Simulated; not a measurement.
Run report: ZrHCl2OF, molecular dynamics

- system: ZrHCl2OF, SMILES [OH][Zr]([F])([Cl])[Cl]
- method: RKS PBE, rpa/def2-SVP

The geometry comes from this level: PBE0-D4/def2-TZVP.

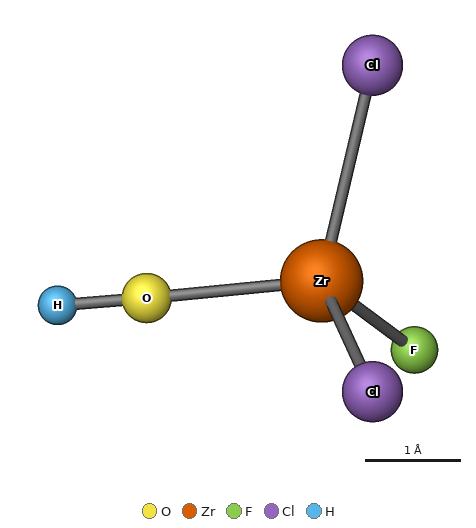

**Figure 1.** The input geometry (ball-and-stick view, seen at a tilt). Sticks mark near contacts. Bond lengths as drawn: Cl–Zr 2.34 Å, F–Zr 1.89 Å, H–O 0.95 Å and O–Zr 1.88 Å.

## Input file
```yaml
crystal:
  periodic: [false, false, false]
  atoms:
    - {symbol: O, position_ang: [-0.977794, 1.039216, -0.265775]}
    - {symbol: Zr, position_ang: [0.263916, -0.354503, -0.008607]}
    - {symbol: F, position_ang: [0.099214, -1.589584, -1.430944]}
    - {symbol: Cl, position_ang: [-0.184914, -1.441394, 2.019376]}
    - {symbol: Cl, position_ang: [2.437322, 0.523852, 0.009076]}
    - {symbol: H, position_ang: [-1.595644, 1.758413, -0.369227]}
basis:
  gaussian: {orbitals: def2-SVP}
hamiltonian: {xc: {name: PBE}}
correlation: {method: rpa}
md: {timestep: 1 fs, n_steps: 50, ensemble: nvt_nose_hoover, temperature: 300, initial_velocities: maxwell_boltzmann, seed: 417}
```

Run as:
```bash
dft run in.yaml --threads 4 --pin off --events-out ev --progress --plain --max-ram 10444MiB
```

## Output
```
Error: forces are implemented only for Hartree–Fock and Kohn–Sham states of molecules, for MP2, coupled cluster and FCI on these and for active spaces without a correction or with SC-NEVPT2: ask for no forces
```

## What the run reported

| quantity | value |
| --- | --- |
| outcome | refused by the program |
| hardware | 4 threads of AMD EPYC, 15 GiB of memory available, shared host |

## Diagnosis

The program refused the input: “forces are implemented only for Hartree–Fock and Kohn–Sham states of molecules, for MP2, coupled cluster and FCI on these and for active spaces without a correction or with SC-NEVPT2: ask for no forces”

Time and hardware: the run behind this (6 atoms in its input) lasted 0.05 s of wall time on 4 threads of AMD EPYC 9R45. The machine was shared, so the time is rough. The program was a development build.
